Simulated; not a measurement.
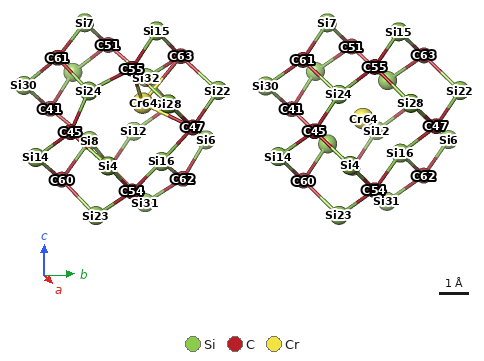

Two geometries of a defect cell of composition Si₃₂C₃₁Cr (cell charge +1), drawn at one scale. One is the start of a relaxation, the other its converged end. The picture is a ball-and-stick view of the atoms within 4.2 Å of the atom that moves most (axes of the cell of the calculation (origin shifted)), seen slightly off an axis.

Theory: DFT, PBEsol, PAW, plane waves. Settings: plane-wave cutoff 420 eV; k-point mesh 1 × 1 × 1; mesh shifted by (0.25, 0.25, 0.25); collinear spin; atoms relaxed in a fixed cell; force threshold 0.03 eV/Å; at most 80 steps.

**Which geometry has the lower energy?**

The left one is the relaxed one. The atom that moves furthest is the Cr atom (1.15 Å along [1 1 1]). By element the largest moves are Cr 1.15 Å, Si 0.37 Å, C 0.15 Å. The cell stays as it was. Near-neighbour distances that change, for instance: Cr–Si 1.889 → 2.808 Å, C–Cr 3.114 → 2.217 Å, C–Cr 3.112 → 2.248 Å, Si–Si 3.043 → 3.601 Å. New bonds form, among them: C–Cr (3.10 → 2.22 Å), C–Cr (3.11 → 2.22 Å), C–Cr (3.11 → 2.25 Å). Bond angles that change, for instance: C–Si–C 108.8° → 122.7°, C–Si–C 107.7° → 120.6°, C–Si–C 111.2° → 122.6°. After 13 geometry steps the energy has fallen by 8.807 eV per cell of the calculation. The largest force component goes from 7.4 to 0.018 eV/Å. Cost: 13 s on 1 × NVIDIA GB200 with 8 threads of Arm Neoverse-V2, peak memory 1.7 GiB.

Limits of the set-up: the cell is charged, on a uniform background, and energies carry no finite-size correction.
